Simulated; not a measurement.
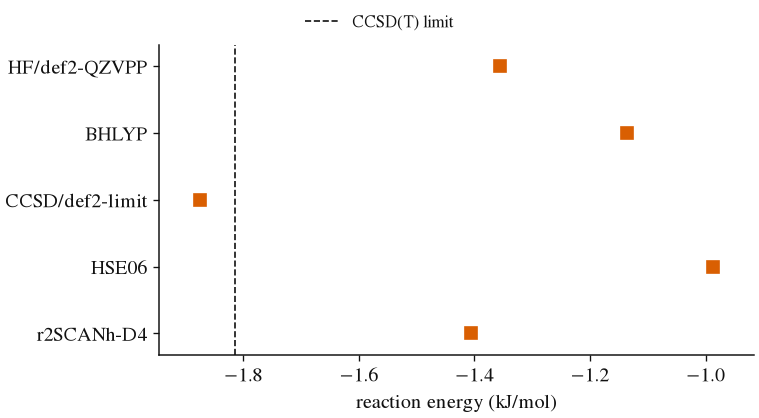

Electronic reaction energy of C₂H₈AlB (C[B](C)[AlH2]) + BSi₂H₇O ([SiH3]BO[SiH3]) → AlBSiH₆O ([AlH2][BH]O[SiH3]) + C₂H₉BSi (CB(C)[SiH3]) (SMILES in brackets) at several levels (functionals in def2-TZVPP unless a basis is named), isolated molecules at PBE0-D4 triple-zeta geometries, minima by their frequencies, no zero-point or thermal terms. The line is frozen-core CCSD(T) at the basis limit (MP2 extrapolated from triple and quadruple zeta, plus CCSD(T) less MP2 in a smaller set). No dispersion term is added to BHLYP and HSE06.

**What range do the values span, the line included?**

From −1.9 kJ/mol (CCSD/def2-limit) to −1.0 kJ/mol (HSE06).

**Which level comes closest to the line (CCSD(T) limit), and which misses most?**

Closest CCSD/def2-limit (−1.9 kJ/mol), against −1.8 kJ/mol; farthest HSE06 (−1.0 kJ/mol).

Caveats: one conformer of each flexible molecule.
